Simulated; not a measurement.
```yaml
crystal:
  periodic: [false, false, false]
  atoms:
    - {symbol: B, position_ang: [-0.684900, -1.049100, -0.068900]}
    - {symbol: S, position_ang: [0.930700, -1.112800, 0.502900]}
    - {symbol: Ge, position_ang: [-0.041600, 0.943700, -0.186000]}
    - {symbol: H, position_ang: [-1.679000, -1.698000, -0.409700]}
    - {symbol: H, position_ang: [1.054600, 1.349700, -0.914800]}
    - {symbol: H, position_ang: [0.177400, 1.511300, 1.072100]}
basis:
  gaussian: {orbitals: def2-TZVPP}
correlation: {method: ccsd_t}
output: {forces: true}
```

Geometry: atoms displaced at random (about 0.1 Å) from a stationary point of GFN2-xTB.

Work out the structure from the coordinates.

The molecule is BGeH3S. Its SMILES string is `[BH]1[S][GeH2]1`. Among its groups: B–H bond.

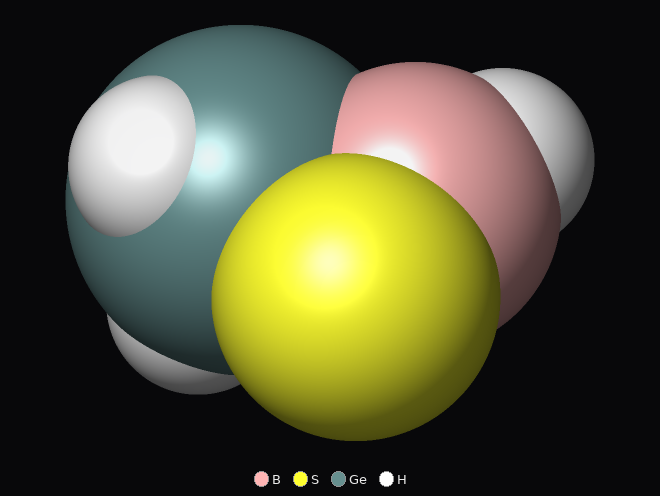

Figure made from data computed with an electronic-structure code.

The CCSD(T)/def2-TZVPP run behind this (6 atoms in its input) took 1.8 min of wall time on 4 threads (processor not recorded). The program was a development build.
